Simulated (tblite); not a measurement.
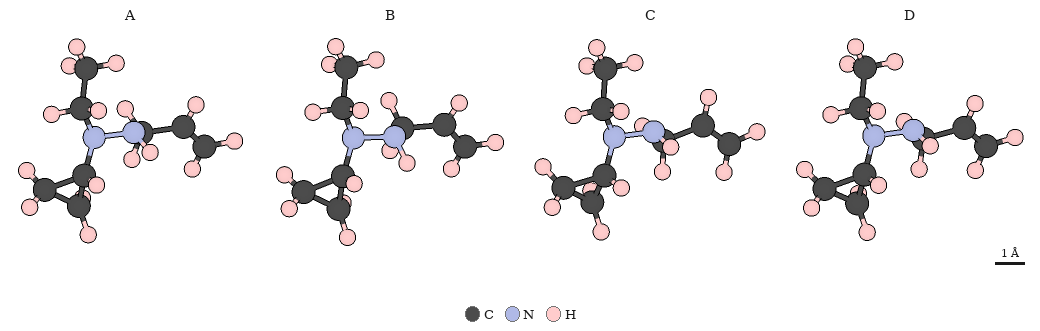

4 geometries from one relaxation of C$_{8}$H$_{16}$N$_{2}$, in shuffled order. Style: ball-and-stick. Shown from a free direction.

Level of theory: tblite 0.8.0, GFN2-xTB geometry optimisation, gas phase. 

### Put them in the order of the run, from the start to the converged end.

B, A, D, C. They are steps 0, 41, 63, 113, at +5.68 kcal/mol, +1.02 kcal/mol, +0.53 kcal/mol relative to the last. Over 113 geometry steps the energy falls by 5.68 kcal/mol. The largest move after the best rigid fit is that of an H atom, 0.98 Å. By element the largest moves are H 0.98 Å, C 0.44 Å, N 0.18 Å. Some distances before and after: N–N 1.453 → 1.414 Å, C–N 1.470 → 1.435 Å, C–C 1.354 → 1.319 Å, C–N 1.477 → 1.458 Å. Bond angles that change, for instance: N–N–C 108.6° → 113.3°, C–N–N 109.6° → 113.4°, C–N–H 107.1° → 110.4°. Groups turn about N–N by about 35°.

The GFN2-xTB geometry optimisation behind this (26 atoms in its input) took 1.1 s on one thread of Arm Neoverse V1, with a peak memory of 0.18 GiB. The host was shared with other jobs.
